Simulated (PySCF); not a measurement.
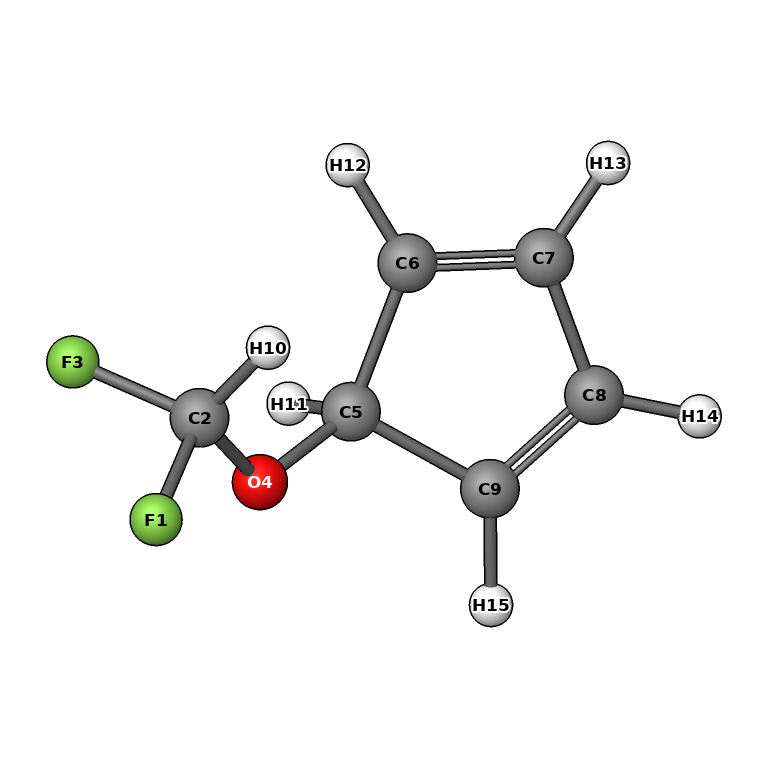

The questions are on isotropic NMR shieldings of the F atoms. Geometry: a frame of a GFN2-xTB molecular-dynamics simulation, not a minimum. Properties computed with GIAO PBE0/pcSseg-1 NMR shielding, non-relativistic, gas phase (PySCF 2.14.0).

List the isotropic NMR shieldings of the F atoms.

| atom | σ (ppm) |
| --- | --- |
| F1 | 244.5 |
| F3 | 261.5 |

Run time: the PBE0/pcSseg-1 NMR shielding run behind this (15 atoms in its input) took 68 s on one thread (processor not recorded).
